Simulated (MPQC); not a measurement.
**One shape, several levels: CH2N2 (SMILES N=C=N)**

Aim: a comparison of 6 runs (HF/STO-3G, HF/3-21G, HF/def2-SVP, HF/6-311+G**, B3LYP/6-31G*, PBE0/def2-SVP) of CH2N2. 

The results are computed with MPQC 2.3.1.

2 further runs of the same task are left out: 2 set aside as unsound or not needed.

### Step 1. The molecule

CH2N2 has 5 atoms, charge 0, and is taken as a singlet. As SMILES, `N=C=N`. The shape is that of a GFN2-xTB optimisation.

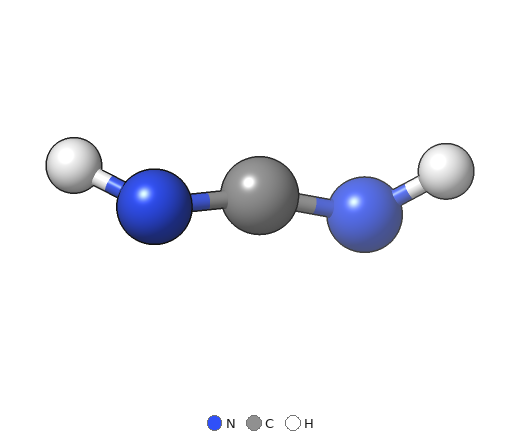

The structure, seen from a chosen angle (nitrogen blue, carbon grey, hydrogen white).

### Step 2. Energy and gradient at HF/STO-3G (run 1)

File job.in:

```
molecule<Molecule>: (
    symmetry = c1
    unit = angstrom
    { atoms geometry } = {
        N  [ -1.201400      -0.140860      -0.051210 ]
        C  [ -0.002030      -0.044510      -0.025110 ]
        N  [ 1.181130      -0.229090      -0.149590 ]
        H  [ -1.880970       0.544760      -0.308220 ]
        H  [ 1.903280      -0.130300       0.534130 ]
    }
)
basis<GaussianBasisSet>: (
    name = "STO-3G"
    molecule = $:molecule
    basisdir = "."
    puream = yes
)
mpqc: (
    checkpoint = no
    savestate = no
    restart = no
    do_energy = yes
    do_gradient = yes
    optimize = no
    mole<CLHF>: (
        molecule = $:molecule
        basis = $:basis
        total_charge = 0
        memory = 1000000000
        print_evals = yes
        print_npa = yes
        maxiter = 120
        value_accuracy = 1e-08
        guess_wavefunction<CLHF>: (
            molecule = $:molecule
            total_charge = 0
            memory = 1000000000
            value_accuracy = 1e-3
            basis<GaussianBasisSet>: (
                name = "STO-3G"
                molecule = $:molecule
            )
        )
    )
)
```

The basis set STO-3G is read from a file made from the Basis Set Exchange's data (not shown).

Command:

```
$ mpqc job.in > job.out
```

Output:

```text
MPQC: Massively Parallel Quantum Chemistry
[...]
      CLSCF::init: total charge = 0
[...]
      nbasis = 17
[...]
      iter     1 energy = -145.6627975258 delta = 4.30035e-01
[...]
  LUMO is    12   A =   0.326939
  total scf energy = -145.9335699638
[...]
Value of the MolecularEnergy: -145.9335699638
  Gradient of the MolecularEnergy:
      1    0.0344783494
      2    0.0367162248
      3   -0.0114012321
      4   -0.0006695671
      5   -0.0126621012
      6   -0.0068187366
      7   -0.0318083194
      8    0.0135676033
      9    0.0382999752
     10    0.0123527635
     11   -0.0292592752
     12    0.0077149055
[...]
      symmetry = c1
[...]
```

Run time: 0.24 s. Hardware: 1 thread of Intel Xeon 6975P-C (Granite Rapids), shared host.

### Step 3. Energy and gradient at HF/3-21G (run 2)

File input.in:

```
% emacs should use -*- KeyVal -*- mode
molecule<Molecule>: (
  symmetry = c1
  unit = angstrom
  { atoms geometry } = {
    N  [ -1.201400      -0.140860      -0.051210 ]
    C  [ -0.002030      -0.044510      -0.025110 ]
    N  [ 1.181130      -0.229090      -0.149590 ]
    H  [ -1.880970       0.544760      -0.308220 ]
    H  [ 1.903280      -0.130300       0.534130 ]
  }
)
basis<GaussianBasisSet>: (
  name = "3-21G"
  molecule = $:molecule
  basisdir = "."
  puream = yes
)
mpqc: (
  checkpoint = no
  savestate = no
  restart = no
  do_energy = yes
  do_gradient = yes
  optimize = no
  mole<CLHF>: (
    molecule = $:molecule
    basis = $:basis
    total_charge = 0
    memory = 1000000000
    print_evals = yes
    print_npa = yes
    maxiter = 120
    value_accuracy = 1e-08
    guess_wavefunction<CLHF>: (
      molecule = $:molecule
      total_charge = 0
      memory = 1000000000
      value_accuracy = 1e-3
      basis<GaussianBasisSet>: (
        name = "STO-2G"
        molecule = $:molecule
      )
    )
  )
)
```

The basis set 3-21G is read from a file made from the Basis Set Exchange's data (not shown).

Command:

```
$ mpqc input.in > input.out
```

Output:

```text
MPQC: Massively Parallel Quantum Chemistry
[...]
      CLSCF::init: total charge = 0
[...]
      nbasis = 17
[...]
      iter     1 energy = -141.3165694531 delta = 4.29438e-01
[...]
  LUMO is    12   A =   0.210744
  total scf energy = -147.0532152127
[...]
Value of the MolecularEnergy: -147.0532152127
  Gradient of the MolecularEnergy:
      1    0.0045683367
      2   -0.0105993505
      3   -0.0032249595
      4    0.0013095916
      5    0.0209822804
      6    0.0113100613
      7   -0.0056993493
      8   -0.0082128637
      9   -0.0071160603
     10   -0.0004378974
     11   -0.0003886579
     12   -0.0019177003
[...]
      symmetry = c1
[...]
```

It took 0.42 s on 1 thread of Intel Xeon 6975P-C (Granite Rapids), shared host.

Run 3 isn't shown in full; the table further down has it.

### Step 4. Energy and forces at HF/6-311+G(d,p) (run 4)

File mol.in:

```
% emacs should use -*- KeyVal -*- mode
molecule<Molecule>: (
   symmetry = c1
   unit = bohr
   { atoms geometry } = {
      N  [ -2.27031697    -0.26618682    -0.09677287 ]
      C  [ -0.00383614    -0.08411171    -0.04745102 ]
      N  [ 2.23201222    -0.43291736    -0.28268413 ]
      H  [ -3.55451815     1.02944720    -0.58245139 ]
      H  [ 3.59667794    -0.24623131     1.00935941 ]
   }
)
basis<GaussianBasisSet>: (
   name = "6-311+G**"
   molecule = $:molecule
   basisdir = "."
   puream = yes
)
mpqc: (
   checkpoint = no
   savestate = no
   restart = no
   do_energy = yes
   do_gradient = yes
   optimize = no
   mole<CLHF>: (
      molecule = $:molecule
      basis = $:basis
      total_charge = 0
      memory = 1000000000
      print_evals = yes
      print_npa = yes
      maxiter = 120
      value_accuracy = 1e-08
      guess_wavefunction<CLHF>: (
         molecule = $:molecule
         total_charge = 0
         memory = 1000000000
         value_accuracy = 1e-3
         basis<GaussianBasisSet>: (
            name = "STO-3G"
            molecule = $:molecule
         )
      )
   )
)
```

The basis set 6-311+G** is read from a file made from the Basis Set Exchange's data (not shown).

Command:

```
$ mpqc mol.in > mol.out
```

Output:

```text
MPQC: Massively Parallel Quantum Chemistry
[...]
      CLSCF::init: total charge = 0
[...]
      nbasis = 17
[...]
      iter     1 energy = -145.6627974542 delta = 4.30035e-01
[...]
  LUMO is    12   A =   0.059536
  total scf energy = -147.9382572691
[...]
Value of the MolecularEnergy: -147.9382572691
  Gradient of the MolecularEnergy:
      1    0.0029103294
      2   -0.0043224360
      3   -0.0048429397
      4    0.0009014348
      5    0.0156257219
      6    0.0083751289
      7   -0.0035744341
      8   -0.0063065012
      9   -0.0011221529
     10   -0.0097694844
     11   -0.0014804915
     12   -0.0022664099
[...]
      symmetry = c1
[...]
```

Wall time 15 s (1 thread of Intel Xeon 6975P-C (Granite Rapids), shared host); peak memory 0.51 GiB.

Run 5 isn't shown in full; the table further down has it.

### Step 5. Energy and gradient at PBE0/def2-SVP (run 6)

File run.in:

```
% CH2N2
molecule<Molecule>: (
    symmetry = c1
    unit = bohr
    { atoms geometry } = {
        N  [ -2.27031697  -0.26618682  -0.09677287 ]
        C  [ -0.00383614  -0.08411171  -0.04745102 ]
        N  [ 2.23201222  -0.43291736  -0.28268413 ]
        H  [ -3.55451815   1.02944720  -0.58245139 ]
        H  [ 3.59667794  -0.24623131   1.00935941 ]
    }
)
basis<GaussianBasisSet>: (
    name = "def2-SVP"
    molecule = $:molecule
    basisdir = "."
    puream = yes
)
mpqc: (
    checkpoint = no
    savestate = no
    restart = no
    do_energy = yes
    do_gradient = yes
    optimize = no
    mole<CLKS>: (
        molecule = $:molecule
        basis = $:basis
        total_charge = 0
        memory = 1000000000
        print_evals = yes
        print_npa = yes
        maxiter = 120
        value_accuracy = 1e-08
        functional<SumDenFunctional>: (
            a0 = 0.25
            coefs = [ 0.75 1 ]
            funcs: [ <PBEXFunctional>: () <PBECFunctional>: () ]
        )
        integrator<RadialAngularIntegrator>: ( grid = xfine )
        guess_wavefunction<ExtendedHuckelWfn>: (
            molecule = $:molecule
            total_charge = 0
            multiplicity = 1
            basis<GaussianBasisSet>: (
                name = "STO-3G"
                molecule = $:molecule
            )
        )
    )
)
```

The basis set def2-SVP is read from a file made from the Basis Set Exchange's data (not shown).

Command:

```
$ mpqc run.in > run.out
```

Output:

```text
MPQC: Massively Parallel Quantum Chemistry
[...]
  CLSCF::init: total charge = 0
[...]
  nbasis = 52
[...]
  Integrated electron density error = -0.000017695176
  iter     1 energy = -147.4178068896 delta = 1.24869e-01
  Integrated electron density error = 0.000021471920
  iter     2 energy = -147.8554617565 delta = 7.34699e-02
[...]
  Integrated electron density error = 0.000000028997
  iter    12 energy = -148.4973956727 delta = 4.13255e-07
  Integrated electron density error = 0.000000028997
  iter    13 energy = -148.4973956727 delta = 4.53245e-08
  Integrated electron density error = 0.000000028997
  iter    14 energy = -148.4973956727 delta = 2.66046e-08
[...]
  LUMO is    12   A =   0.047645
  total scf energy = -148.4973956727
[...]
  Integrated electron density error = 0.000000028968
  Total Gradient:
[...]
Value of the MolecularEnergy: -148.4973956727
  Gradient of the MolecularEnergy:
      1    0.0246245444
      2    0.0069927156
      3   -0.0051981540
      4    0.0000962121
      5    0.0051714117
      6    0.0027728100
      7   -0.0240325922
      8    0.0015689538
      9    0.0096068013
     10    0.0040223491
     11   -0.0099183789
     12    0.0014116566
[...]
        symmetry = c1
[...]
```

Wall time 12 s (1 thread of Intel Xeon 6975P-C (Granite Rapids), shared host); peak memory 0.14 GiB.

### Step 6. All runs side by side

| run | level | starting guess | integration grid | energy (Eh) | HOMO energy (eV) | LUMO energy (eV) | HOMO–LUMO gap (eV) | wall time |
| --- | --- | --- | --- | --- | --- | --- | --- | --- |
| 1 | HF/STO-3G | STO-3G | – | -145.933570 | -8.58 | 8.90 | 17.48 | 0.24 s |
| 2 | HF/3-21G | STO-2G | – | -147.053215 | -10.56 | 5.73 | 16.29 | 0.42 s |
| 3 | HF/def2-SVP | STO-3G | – | -147.781228 | -11.06 | 5.00 | 16.07 | 2 s |
| 4 | HF/6-311+G** | STO-3G | – | -147.938257 | -11.26 | 1.62 | 12.88 | 15 s |
| 5 | B3LYP/6-31G* (spherical functions) | STO-3G | xfine | -148.770024 | -7.33 | 1.14 | 8.46 | 10 s |
| 6 | PBE0/def2-SVP | huckel STO-3G | xfine | -148.497396 | -7.71 | 1.30 | 9.01 | 12 s |

### Step 7. Summary of results

```
                       quantity          value
            run 6: total energy  -148.49740 Eh
             run 6: HOMO energy       -7.71 eV
             run 6: LUMO energy        1.30 eV
           run 6: HOMO–LUMO gap        9.01 eV
run 6: largest force on an atom     1.343 eV/Å
```

The HOMO–LUMO gap runs from 8.46 eV (B3LYP/6-31G*) to 17.48 eV (HF/STO-3G). The two ends differ in method and basis. Totals of different functionals can't be ranked against each other. In run 1 the basis is minimal, so the values are rough. All runs together took 40 s, the longest 15 s.
